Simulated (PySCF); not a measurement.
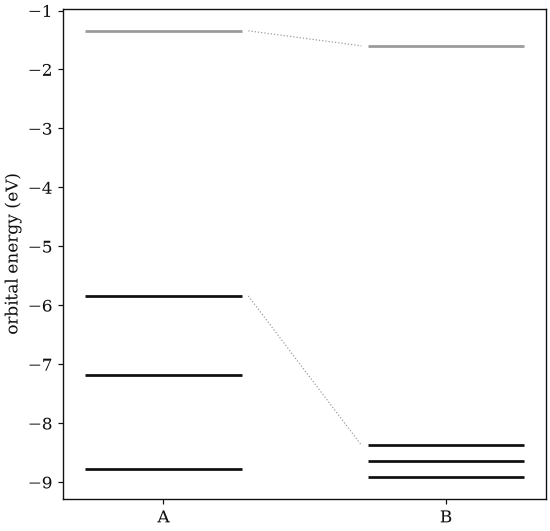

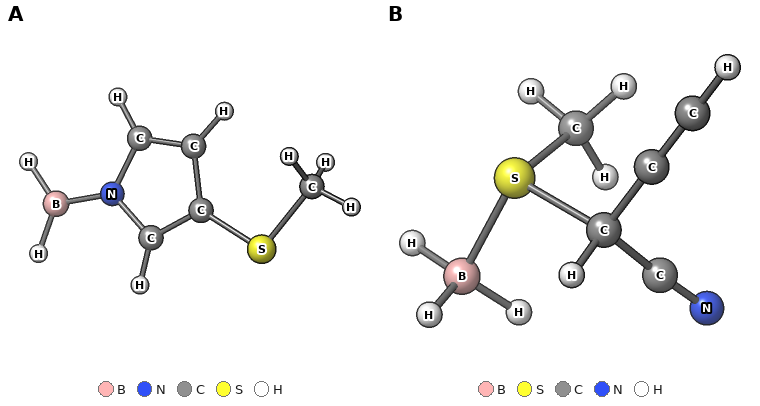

Related molecules: A is C₅H₈BNS, SMILES Bn1ccc(SC)c1; B is C₅H₈BNS, SMILES [BH3-][S@+](C)[C@H](C#C)C#N. Frontier orbital energies, PBE0/def2-SVPD with PySCF 2.14.0, at a GFN2-xTB geometry (no frequency check); drawn are at most three filled levels and, in grey, the LUMO with any level within 0.03 eV of it; dotted lines join the HOMOs and the LUMOs.

**What does the change do to the frontier levels?**

From A to B the HOMO falls by 2.53 eV and the LUMO falls by 0.25 eV, so the separation goes from 4.50 to 6.77 eV.

Caveats, for all or some of the runs: one conformer of a flexible molecule; the tight-binding geometry is rougher than a DFT one and adds to the error.

Time and hardware: of two timed runs behind this (TDDFT PBE0/def2-SVPD; inputs of 16 atoms), the shorter took 75 s of wall time and the longer 83 s, on one thread of Arm Neoverse N1. The hosts were shared with other jobs, which can slow a run.
